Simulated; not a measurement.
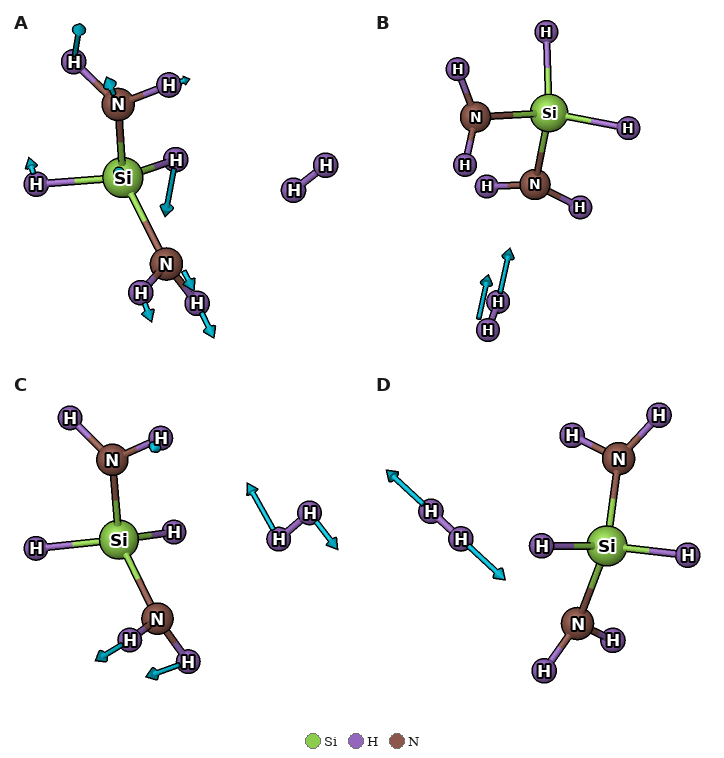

4 normal modes of one molecule or complex, as arrows. Harmonic vibrations computed with RKS PBE0-D4/def2-TZVP at a stationary point of the same level.

> Match the panels to the wavenumbers 158 cm⁻¹, 401 cm⁻¹, 820 cm⁻¹, 4353 cm⁻¹.

A: 820 cm⁻¹
B: 158 cm⁻¹
C: 401 cm⁻¹
D: 4353 cm⁻¹, H–H stretching

Run time: the PBE0-D4/def2-TZVP vibrational analysis behind this (11 atoms in its input) took 59 s of wall time on 4 threads of Arm Neoverse V1. The host was shared, and the program was a development build.
